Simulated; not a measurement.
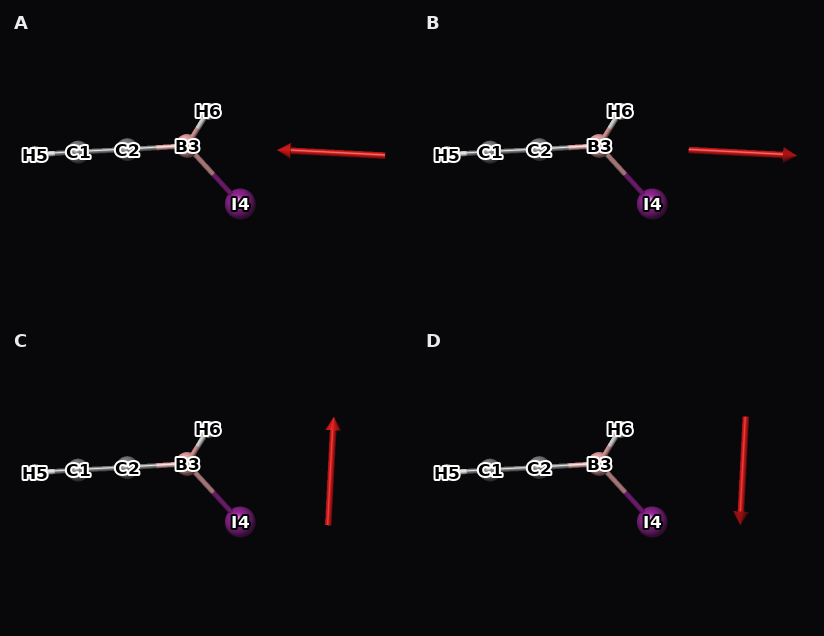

The same molecule four times, each with an arrow. Computed geometry: PBE-D4/def2-SVP optimisation. No frequency run is at hand to confirm it as a minimum. Level of theory: RKS PBE-D4/def2-SVP, core potentials on I.

**Which arrow points along the dipole moment, from the negative to the positive end?**

A. The dipole moment is 1.39 D; it points from the side of I4 to the side of H5 (the outermost atoms at the two ends).

Cost: the run behind this (6 atoms in its input) needed 9.5 s of wall time on 2 threads of Arm Neoverse V1. The host was shared with other jobs. The program was a development build.
